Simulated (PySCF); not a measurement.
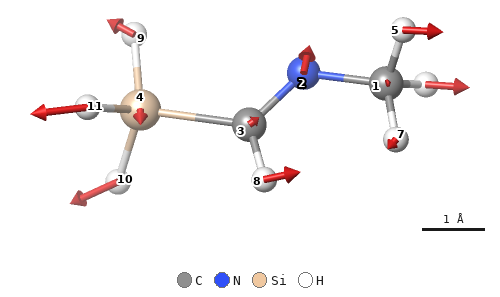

A relaxation of C2H7NSi. The starting structure is drawn; red arrows show the displacements, 20 times their true length. The two geometries are superimposed by the best rigid fit.

The picture is a ball-and-stick view, seen at a tilt.

The start comes from GFN2-xTB.

Computed with PBE0-D3(BJ)/def2-SVP geometry optimisation, gas phase (PySCF 2.14.0, density-fitted response routines). 

> Atoms of which element are displaced furthest, and by how much?

Hydrogen: up to 0.048 Å, against 0.029 Å for nitrogen.

> What happened in the run?

Over 3 geometry steps the energy falls by 0.052 eV. The largest moves after the best rigid fit, 0.048 Å, are those of H atoms. Largest moves by element: H 0.048 Å, N 0.029 Å, Si 0.015 Å, C 0.010 Å. Near-neighbour distances that change, for instance: H–Si 1.457 → 1.489 Å, C–N 1.257 → 1.270 Å, C–H 1.091 → 1.102 Å, C–H 1.106 → 1.116 Å.

Cost: the PBE0-D3(BJ)/def2-SVP geometry optimisation behind this (11 atoms in its input) took 28 s (wall time) on one thread (processor not recorded).
